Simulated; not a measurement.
**Molecular dynamics of CH5Al (part 1 of 4)**

The run: molecular dynamics of CH5Al. Method and program: RKS CAM-B3LYP/def2-SVP.

It belongs to a series of runs on one base structure; here: dynamics from the highest image of the converged band. Figures and captions count atoms from 1; the log counts them from 0 in places.

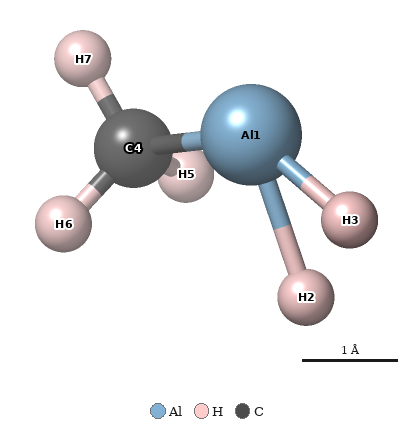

The structure as given in the input (ball-and-stick view, seen at an oblique angle; atoms are numbered from 1 in the order of the input). Sticks mark near contacts. Bond lengths as drawn: Al–C 1.96 Å, Al–H 1.58 to 1.81 Å and C–H 1.10 Å.

The input:
```yaml
crystal:
  periodic: [false, false, false]
  atoms:
    - { symbol: Al, position_ang: [0.44629, 0.024021, -0.663403] }
    - { symbol: H, position_ang: [0.348708, -0.029176, 1.1428] }
    - { symbol: H, position_ang: [1.50047, 0.004867, 0.517399] }
    - { symbol: C, position_ang: [-1.500268, 0.003814, -0.923966] }
    - { symbol: H, position_ang: [-1.93317, -0.90323, -0.475539] }
    - { symbol: H, position_ang: [-1.960748, 0.865841, -0.418133] }
    - { symbol: H, position_ang: [-1.767783, 0.033866, -1.988758] }
basis:
  gaussian: { orbitals: def2-SVP }
hamiltonian:
  xc: cam_b3lyp
md:
  timestep: 0.5
  n_steps: 200
  ensemble: nve
  temperature: 100.0
  initial_velocities: maxwell_boltzmann
  seed: 9335
```

Machine: 1 thread of Arm Neoverse V2, 24 GiB of memory available, shared host.

Command:
```bash
dft run input.yaml --threads 1 --pin off --max-ram 2048MiB --backend cpu --events-out ev --progress --plain --runs-dir out
```

What the program printed:
```
Engine: dft, aarch64-unknown-linux-gnu
Functional definition: CAM-B3LYP
  parameter alpha = 0.19
  parameter beta = 0.46
  parameter omega = 0.33/bohr
  parameter ac = 0.81
  exchange = (1 - alpha - beta)*b88_x + beta*b88_x_sr(omega) + alpha*exact_x + beta*exact_x_lr(omega)
  correlation = (1 - ac)*vwn5_c + ac*lyp_c
611 factors; integrals over basis functions are off by at most 4.4e-4 eV
233 factors; integrals over basis functions are off by at most 1.9e-6 eV
mean field evaluation 1: about -7704.7977 eV, gradient 3.7e1 eV
mean field evaluation 2: about -7704.8710 eV, gradient 3.5e1 eV
mean field evaluation 4: about -7708.3502 eV, gradient 9.6e-1 eV
mean field evaluation 8: about -7708.3537 eV, gradient 3.6e-3 eV
mean field -7708.35370005 eV, -283.2767735670 hartree, gradient 4.7e-5 eV, S^2 0.000000; 0 other end points of the search recorded, 0 dependent functions left out
the calculation of the forces begins
reference -7708.35380717 eV, -283.2767775037 hartree; 12, 12 occupied and 45, 45 virtual orbitals, 611 factors
md step     0: t =     0.00 fs  T =   100.0 K  F+E_penalty+E_count = -7708.35370005 eV  E_kin = 0.064630 eV  conserved = -7708.28907005 eV  (23 SCF iters)
these checks for a lower state are left out or cut short: starts, cluster_reference, orbital_swaps, neighbouring_geometries, increment
611 factors; integrals over basis functions are off by at most 4.4e-4 eV
233 factors; integrals over basis functions are off by at most 1.9e-6 eV
mean field evaluation 16: about -7708.3511 eV, gradient 1.6e-2 eV
mean field -7708.35110162 eV, -283.2766780767 hartree, gradient 2.2e-5 eV, S^2 0.000000; 0 other end points of the search recorded, 0 dependent functions left out
the calculation of the forces begins
reference -7708.35120883 eV, -283.2766820163 hartree; 12, 12 occupied and 45, 45 virtual orbitals, 611 factors
md step     1: t =     0.50 fs  T =    96.0 K  F+E_penalty+E_count = -7708.35110162 eV  E_kin = 0.062068 eV  conserved = -7708.28903373 eV  (25 SCF iters)
[... from here on the SCF iterations and repeated set-up lines of each step are left out, up to the last step ...]
md step     2: t =     1.00 fs  T =    85.3 K  F+E_penalty+E_count = -7708.34401573 eV  E_kin = 0.055106 eV  conserved = -7708.28890967 eV  (25 SCF iters)
md step     3: t =     1.50 fs  T =    70.7 K  F+E_penalty+E_count = -7708.33442321 eV  E_kin = 0.045688 eV  conserved = -7708.28873518 eV  (26 SCF iters)
md step     4: t =     2.00 fs  T =    56.5 K  F+E_penalty+E_count = -7708.32506833 eV  E_kin = 0.036497 eV  conserved = -7708.28857180 eV  (24 SCF iters)
md step     5: t =     2.50 fs  T =    46.5 K  F+E_penalty+E_count = -7708.31850298 eV  E_kin = 0.030022 eV  conserved = -7708.28848112 eV  (22 SCF iters)
md step     6: t =     3.00 fs  T =    42.8 K  F+E_penalty+E_count = -7708.31614215 eV  E_kin = 0.027646 eV  conserved = -7708.28849599 eV  (22 SCF iters)
md step     7: t =     3.50 fs  T =    45.1 K  F+E_penalty+E_count = -7708.31776126 eV  E_kin = 0.029157 eV  conserved = -7708.28860450 eV  (23 SCF iters)
md step     8: t =     4.00 fs  T =    50.9 K  F+E_penalty+E_count = -7708.32167566 eV  E_kin = 0.032919 eV  conserved = -7708.28875670 eV  (23 SCF iters)
md step     9: t =     4.50 fs  T =    56.6 K  F+E_penalty+E_count = -7708.32550255 eV  E_kin = 0.036613 eV  conserved = -7708.28888977 eV  (26 SCF iters)
md step    10: t =     5.00 fs  T =    59.1 K  F+E_penalty+E_count = -7708.32713097 eV  E_kin = 0.038176 eV  conserved = -7708.28895537 eV  (26 SCF iters)
md step    11: t =     5.50 fs  T =    56.5 K  F+E_penalty+E_count = -7708.32548091 eV  E_kin = 0.036545 eV  conserved = -7708.28893582 eV  (25 SCF iters)
md step    12: t =     6.00 fs  T =    49.4 K  F+E_penalty+E_count = -7708.32079857 eV  E_kin = 0.031954 eV  conserved = -7708.28884426 eV  (25 SCF iters)
md step    13: t =     6.50 fs  T =    39.9 K  F+E_penalty+E_count = -7708.31447110 eV  E_kin = 0.025757 eV  conserved = -7708.28871399 eV  (24 SCF iters)
md step    14: t =     7.00 fs  T =    30.8 K  F+E_penalty+E_count = -7708.30851416 eV  E_kin = 0.019929 eV  conserved = -7708.28858517 eV  (24 SCF iters)
md step    15: t =     7.50 fs  T =    25.4 K  F+E_penalty+E_count = -7708.30494107 eV  E_kin = 0.016448 eV  conserved = -7708.28849333 eV  (23 SCF iters)
md step    16: t =     8.00 fs  T =    25.9 K  F+E_penalty+E_count = -7708.30519504 eV  E_kin = 0.016733 eV  conserved = -7708.28846226 eV  (23 SCF iters)
md step    17: t =     8.50 fs  T =    32.9 K  F+E_penalty+E_count = -7708.30976508 eV  E_kin = 0.021265 eV  conserved = -7708.28850037 eV  (23 SCF iters)
md step    18: t =     9.00 fs  T =    45.6 K  F+E_penalty+E_count = -7708.31804891 eV  E_kin = 0.029449 eV  conserved = -7708.28859960 eV  (23 SCF iters)
md step    19: t =     9.50 fs  T =    61.5 K  F+E_penalty+E_count = -7708.32848342 eV  E_kin = 0.039747 eV  conserved = -7708.28873614 eV  (25 SCF iters)
md step    20: t =    10.00 fs  T =    77.4 K  F+E_penalty+E_count = -7708.33892827 eV  E_kin = 0.050054 eV  conserved = -7708.28887385 eV  (25 SCF iters)
md step    21: t =    10.50 fs  T =    90.2 K  F+E_penalty+E_count = -7708.34724493 eV  E_kin = 0.058274 eV  conserved = -7708.28897091 eV  (25 SCF iters)
md step    22: t =    11.00 fs  T =    97.4 K  F+E_penalty+E_count = -7708.35195606 eV  E_kin = 0.062965 eV  conserved = -7708.28899069 eV  (25 SCF iters)
md step    23: t =    11.50 fs  T =    98.9 K  F+E_penalty+E_count = -7708.35280788 eV  E_kin = 0.063892 eV  conserved = -7708.28891595 eV  (25 SCF iters)
md step    24: t =    12.00 fs  T =    96.3 K  F+E_penalty+E_count = -7708.35102268 eV  E_kin = 0.062263 eV  conserved = -7708.28875952 eV  (25 SCF iters)
md step    25: t =    12.50 fs  T =    93.6 K  F+E_penalty+E_count = -7708.34908129 eV  E_kin = 0.060516 eV  conserved = -7708.28856531 eV  (25 SCF iters)
md step    26: t =    13.00 fs  T =    95.4 K  F+E_penalty+E_count = -7708.35003580 eV  E_kin = 0.061643 eV  conserved = -7708.28839299 eV  (25 SCF iters)
md step    27: t =    13.50 fs  T =   105.7 K  F+E_penalty+E_count = -7708.35658890 eV  E_kin = 0.068297 eV  conserved = -7708.28829158 eV  (25 SCF iters)
md step    28: t =    14.00 fs  T =   127.0 K  F+E_penalty+E_count = -7708.37034473 eV  E_kin = 0.082070 eV  conserved = -7708.28827450 eV  (25 SCF iters)
md step    29: t =    14.50 fs  T =   159.8 K  F+E_penalty+E_count = -7708.39160631 eV  E_kin = 0.103295 eV  conserved = -7708.28831158 eV  (25 SCF iters)
md step    30: t =    15.00 fs  T =   203.5 K  F+E_penalty+E_count = -7708.41983845 eV  E_kin = 0.131495 eV  conserved = -7708.28834357 eV  (25 SCF iters)
md step    31: t =    15.50 fs  T =   257.3 K  F+E_penalty+E_count = -7708.45458203 eV  E_kin = 0.166272 eV  conserved = -7708.28831046 eV  (24 SCF iters)
md step    32: t =    16.00 fs  T =   322.2 K  F+E_penalty+E_count = -7708.49639547 eV  E_kin = 0.208216 eV  conserved = -7708.28817971 eV  (25 SCF iters)
md step    33: t =    16.50 fs  T =   401.4 K  F+E_penalty+E_count = -7708.54739197 eV  E_kin = 0.259423 eV  conserved = -7708.28796873 eV  (24 SCF iters)
md step    34: t =    17.00 fs  T =   500.2 K  F+E_penalty+E_count = -7708.61103495 eV  E_kin = 0.323269 eV  conserved = -7708.28776624 eV  (25 SCF iters)
md step    35: t =    17.50 fs  T =   623.7 K  F+E_penalty+E_count = -7708.69087723 eV  E_kin = 0.403109 eV  conserved = -7708.28776866 eV  (23 SCF iters)
md step    36: t =    18.00 fs  T =   772.7 K  F+E_penalty+E_count = -7708.78775811 eV  E_kin = 0.499423 eV  conserved = -7708.28833532 eV  (23 SCF iters)
md step    37: t =    18.50 fs  T =   935.9 K  F+E_penalty+E_count = -7708.89483895 eV  E_kin = 0.604852 eV  conserved = -7708.28998686 eV  (23 SCF iters)
md step    38: t =    19.00 fs  T =  1079.9 K  F+E_penalty+E_count = -7708.99098323 eV  E_kin = 0.697915 eV  conserved = -7708.29306792 eV  (23 SCF iters)
md step    39: t =    19.50 fs  T =  1147.9 K  F+E_penalty+E_count = -7709.03839671 eV  E_kin = 0.741876 eV  conserved = -7708.29652071 eV  (24 SCF iters)
md step    40: t =    20.00 fs  T =  1092.7 K  F+E_penalty+E_count = -7709.00246130 eV  E_kin = 0.706243 eV  conserved = -7708.29621825 eV  (23 SCF iters)
md step    41: t =    20.50 fs  T =   963.8 K  F+E_penalty+E_count = -7708.91109923 eV  E_kin = 0.622887 eV  conserved = -7708.28821221 eV  (24 SCF iters)
md step    42: t =    21.00 fs  T =   947.4 K  F+E_penalty+E_count = -7708.89320244 eV  E_kin = 0.612284 eV  conserved = -7708.28091857 eV  (24 SCF iters)
md step    43: t =    21.50 fs  T =  1180.1 K  F+E_penalty+E_count = -7709.04976358 eV  E_kin = 0.762716 eV  conserved = -7708.28704760 eV  (23 SCF iters)
md step    44: t =    22.00 fs  T =  1543.4 K  F+E_penalty+E_count = -7709.29457880 eV  E_kin = 0.997488 eV  conserved = -7708.29709080 eV  (23 SCF iters)
md step    45: t =    22.50 fs  T =  1816.6 K  F+E_penalty+E_count = -7709.47352742 eV  E_kin = 1.174051 eV  conserved = -7708.29947640 eV  (23 SCF iters)
md step    46: t =    23.00 fs  T =  1910.0 K  F+E_penalty+E_count = -7709.53083418 eV  E_kin = 1.234416 eV  conserved = -7708.29641812 eV  (23 SCF iters)
md step    47: t =    23.50 fs  T =  1864.3 K  F+E_penalty+E_count = -7709.49745151 eV  E_kin = 1.204891 eV  conserved = -7708.29256063 eV  (23 SCF iters)
md step    48: t =    24.00 fs  T =  1757.8 K  F+E_penalty+E_count = -7709.42576340 eV  E_kin = 1.136060 eV  conserved = -7708.28970352 eV  (23 SCF iters)
md step    49: t =    24.50 fs  T =  1655.8 K  F+E_penalty+E_count = -7709.35807911 eV  E_kin = 1.070137 eV  conserved = -7708.28794217 eV  (23 SCF iters)
md step    50: t =    25.00 fs  T =  1601.0 K  F+E_penalty+E_count = -7709.32172511 eV  E_kin = 1.034754 eV  conserved = -7708.28697092 eV  (23 SCF iters)
md step    51: t =    25.50 fs  T =  1617.7 K  F+E_penalty+E_count = -7709.33211472 eV  E_kin = 1.045539 eV  conserved = -7708.28657617 eV  (23 SCF iters)
md step    52: t =    26.00 fs  T =  1715.4 K  F+E_penalty+E_count = -7709.39542146 eV  E_kin = 1.108648 eV  conserved = -7708.28677305 eV  (24 SCF iters)
md step    53: t =    26.50 fs  T =  1888.2 K  F+E_penalty+E_count = -7709.50821743 eV  E_kin = 1.220347 eV  conserved = -7708.28787002 eV  (24 SCF iters)
md step    54: t =    27.00 fs  T =  2108.3 K  F+E_penalty+E_count = -7709.65306440 eV  E_kin = 1.362590 eV  conserved = -7708.29047479 eV  (24 SCF iters)
md step    55: t =    27.50 fs  T =  2313.8 K  F+E_penalty+E_count = -7709.79054399 eV  E_kin = 1.495388 eV  conserved = -7708.29515559 eV  (23 SCF iters)
md step    56: t =    28.00 fs  T =  2403.7 K  F+E_penalty+E_count = -7709.85442869 eV  E_kin = 1.553492 eV  conserved = -7708.30093696 eV  (23 SCF iters)
md step    57: t =    28.50 fs  T =  2277.8 K  F+E_penalty+E_count = -7709.77427830 eV  E_kin = 1.472149 eV  conserved = -7708.30212930 eV  (23 SCF iters)
md step    58: t =    29.00 fs  T =  1971.6 K  F+E_penalty+E_count = -7709.56460887 eV  E_kin = 1.274225 eV  conserved = -7708.29038358 eV  (24 SCF iters)
md step    59: t =    29.50 fs  T =  1766.3 K  F+E_penalty+E_count = -7709.41838111 eV  E_kin = 1.141556 eV  conserved = -7708.27682500 eV  (23 SCF iters)
md step    60: t =    30.00 fs  T =  1912.8 K  F+E_penalty+E_count = -7709.52205038 eV  E_kin = 1.236237 eV  conserved = -7708.28581340 eV  (23 SCF iters)
md step    61: t =    30.50 fs  T =  2249.2 K  F+E_penalty+E_count = -7709.75410967 eV  E_kin = 1.453630 eV  conserved = -7708.30047975 eV  (23 SCF iters)
md step    62: t =    31.00 fs  T =  2455.9 K  F+E_penalty+E_count = -7709.88936444 eV  E_kin = 1.587247 eV  conserved = -7708.30211778 eV  (23 SCF iters)
md step    63: t =    31.50 fs  T =  2435.2 K  F+E_penalty+E_count = -7709.87061620 eV  E_kin = 1.573852 eV  conserved = -7708.29676406 eV  (23 SCF iters)
md step    64: t =    32.00 fs  T =  2269.8 K  F+E_penalty+E_count = -7709.75850128 eV  E_kin = 1.466964 eV  conserved = -7708.29153771 eV  (23 SCF iters)
md step    65: t =    32.50 fs  T =  2070.7 K  F+E_penalty+E_count = -7709.62653204 eV  E_kin = 1.338263 eV  conserved = -7708.28826899 eV  (23 SCF iters)
md step    66: t =    33.00 fs  T =  1915.6 K  F+E_penalty+E_count = -7709.52465670 eV  E_kin = 1.238054 eV  conserved = -7708.28660276 eV  (23 SCF iters)
md step    67: t =    33.50 fs  T =  1846.9 K  F+E_penalty+E_count = -7709.47963163 eV  E_kin = 1.193659 eV  conserved = -7708.28597246 eV  (23 SCF iters)
md step    68: t =    34.00 fs  T =  1880.9 K  F+E_penalty+E_count = -7709.50179033 eV  E_kin = 1.215634 eV  conserved = -7708.28615613 eV  (23 SCF iters)
md step    69: t =    34.50 fs  T =  2012.4 K  F+E_penalty+E_count = -7709.58794666 eV  E_kin = 1.300585 eV  conserved = -7708.28736206 eV  (23 SCF iters)
md step    70: t =    35.00 fs  T =  2210.0 K  F+E_penalty+E_count = -7709.71847423 eV  E_kin = 1.428295 eV  conserved = -7708.29017949 eV  (23 SCF iters)
md step    71: t =    35.50 fs  T =  2405.3 K  F+E_penalty+E_count = -7709.84973775 eV  E_kin = 1.554553 eV  conserved = -7708.29518459 eV  (22 SCF iters)
md step    72: t =    36.00 fs  T =  2488.3 K  F+E_penalty+E_count = -7709.90954630 eV  E_kin = 1.608219 eV  conserved = -7708.30132686 eV  (23 SCF iters)
md step    73: t =    36.50 fs  T =  2350.7 K  F+E_penalty+E_count = -7709.82175711 eV  E_kin = 1.519233 eV  conserved = -7708.30252421 eV  (23 SCF iters)
md step    74: t =    37.00 fs  T =  2029.6 K  F+E_penalty+E_count = -7709.60175404 eV  E_kin = 1.311720 eV  conserved = -7708.29003372 eV  (23 SCF iters)
md step    75: t =    37.50 fs  T =  1820.4 K  F+E_penalty+E_count = -7709.45296467 eV  E_kin = 1.176547 eV  conserved = -7708.27641802 eV  (23 SCF iters)
md step    76: t =    38.00 fs  T =  1972.4 K  F+E_penalty+E_count = -7709.56149001 eV  E_kin = 1.274734 eV  conserved = -7708.28675642 eV  (22 SCF iters)
md step    77: t =    38.50 fs  T =  2299.2 K  F+E_penalty+E_count = -7709.78759450 eV  E_kin = 1.485993 eV  conserved = -7708.30160139 eV  (23 SCF iters)
md step    78: t =    39.00 fs  T =  2473.6 K  F+E_penalty+E_count = -7709.90118851 eV  E_kin = 1.598704 eV  conserved = -7708.30248456 eV  (22 SCF iters)
md step    79: t =    39.50 fs  T =  2411.1 K  F+E_penalty+E_count = -7709.85480659 eV  E_kin = 1.558288 eV  conserved = -7708.29651850 eV  (22 SCF iters)
md step    80: t =    40.00 fs  T =  2209.1 K  F+E_penalty+E_count = -7709.71867173 eV  E_kin = 1.427718 eV  conserved = -7708.29095389 eV  (23 SCF iters)
md step    81: t =    40.50 fs  T =  1987.5 K  F+E_penalty+E_count = -7709.57205393 eV  E_kin = 1.284524 eV  conserved = -7708.28753024 eV  (22 SCF iters)
md step    82: t =    41.00 fs  T =  1828.5 K  F+E_penalty+E_count = -7709.46763492 eV  E_kin = 1.181774 eV  conserved = -7708.28586136 eV  (23 SCF iters)
md step    83: t =    41.50 fs  T =  1774.6 K  F+E_penalty+E_count = -7709.43231681 eV  E_kin = 1.146929 eV  conserved = -7708.28538785 eV  (24 SCF iters)
md step    84: t =    42.00 fs  T =  1838.2 K  F+E_penalty+E_count = -7709.47393513 eV  E_kin = 1.188041 eV  conserved = -7708.28589431 eV  (24 SCF iters)
md step    85: t =    42.50 fs  T =  2006.1 K  F+E_penalty+E_count = -7709.58413258 eV  E_kin = 1.296550 eV  conserved = -7708.28758248 eV  (23 SCF iters)
md step    86: t =    43.00 fs  T =  2235.3 K  F+E_penalty+E_count = -7709.73568819 eV  E_kin = 1.444684 eV  conserved = -7708.29100453 eV  (23 SCF iters)
md step    87: t =    43.50 fs  T =  2443.7 K  F+E_penalty+E_count = -7709.87589211 eV  E_kin = 1.579333 eV  conserved = -7708.29655948 eV  (23 SCF iters)
md step    88: t =    44.00 fs  T =  2511.1 K  F+E_penalty+E_count = -7709.92549920 eV  E_kin = 1.622937 eV  conserved = -7708.30256212 eV  (23 SCF iters)
md step    89: t =    44.50 fs  T =  2339.1 K  F+E_penalty+E_count = -7709.81358302 eV  E_kin = 1.511770 eV  conserved = -7708.30181271 eV  (23 SCF iters)
md step    90: t =    45.00 fs  T =  2009.8 K  F+E_penalty+E_count = -7709.58588917 eV  E_kin = 1.298925 eV  conserved = -7708.28696400 eV  (23 SCF iters)
md step    91: t =    45.50 fs  T =  1852.3 K  F+E_penalty+E_count = -7709.47336844 eV  E_kin = 1.197165 eV  conserved = -7708.27620382 eV  (23 SCF iters)
md step    92: t =    46.00 fs  T =  2060.7 K  F+E_penalty+E_count = -7709.62156307 eV  E_kin = 1.331851 eV  conserved = -7708.28971227 eV  (23 SCF iters)
md step    93: t =    46.50 fs  T =  2388.3 K  F+E_penalty+E_count = -7709.84606101 eV  E_kin = 1.543558 eV  conserved = -7708.30250333 eV  (22 SCF iters)
md step    94: t =    47.00 fs  T =  2534.2 K  F+E_penalty+E_count = -7709.93933866 eV  E_kin = 1.637847 eV  conserved = -7708.30149164 eV  (23 SCF iters)
md step    95: t =    47.50 fs  T =  2456.4 K  F+E_penalty+E_count = -7709.88295511 eV  E_kin = 1.587564 eV  conserved = -7708.29539157 eV  (22 SCF iters)
md step    96: t =    48.00 fs  T =  2262.0 K  F+E_penalty+E_count = -7709.75230502 eV  E_kin = 1.461944 eV  conserved = -7708.29036110 eV  (22 SCF iters)
md step    97: t =    48.50 fs  T =  2061.9 K  F+E_penalty+E_count = -7709.62010586 eV  E_kin = 1.332638 eV  conserved = -7708.28746790 eV  (23 SCF iters)
md step    98: t =    49.00 fs  T =  1926.7 K  F+E_penalty+E_count = -7709.53134900 eV  E_kin = 1.245200 eV  conserved = -7708.28614869 eV  (24 SCF iters)
md step    99: t =    49.50 fs  T =  1890.3 K  F+E_penalty+E_count = -7709.50754091 eV  E_kin = 1.221688 eV  conserved = -7708.28585320 eV  (24 SCF iters)
md step   100: t =    50.00 fs  T =  1960.7 K  F+E_penalty+E_count = -7709.55363471 eV  E_kin = 1.267195 eV  conserved = -7708.28643990 eV  (24 SCF iters)
md step   101: t =    50.50 fs  T =  2122.4 K  F+E_penalty+E_count = -7709.65993648 eV  E_kin = 1.371721 eV  conserved = -7708.28821552 eV  (22 SCF iters)
md step   102: t =    51.00 fs  T =  2330.5 K  F+E_penalty+E_count = -7709.79799969 eV  E_kin = 1.506182 eV  conserved = -7708.29181729 eV  (24 SCF iters)
md step   103: t =    51.50 fs  T =  2499.8 K  F+E_penalty+E_count = -7709.91311507 eV  E_kin = 1.615596 eV  conserved = -7708.29751937 eV  (23 SCF iters)
md step   104: t =    52.00 fs  T =  2511.4 K  F+E_penalty+E_count = -7709.92599911 eV  E_kin = 1.623106 eV  conserved = -7708.30289355 eV  (23 SCF iters)
md step   105: t =    52.50 fs  T =  2289.1 K  F+E_penalty+E_count = -7709.77907689 eV  E_kin = 1.479419 eV  conserved = -7708.29965830 eV  (23 SCF iters)
md step   106: t =    53.00 fs  T =  1967.6 K  F+E_penalty+E_count = -7709.55487803 eV  E_kin = 1.271682 eV  conserved = -7708.28319615 eV  (23 SCF iters)
```

Timing: the CAM-B3LYP/def2-SVP dynamics run behind this (7 atoms in its input) needed 3.3 min of wall time on one thread of Arm Neoverse V2. The machine was shared with other jobs. The program was a development build.
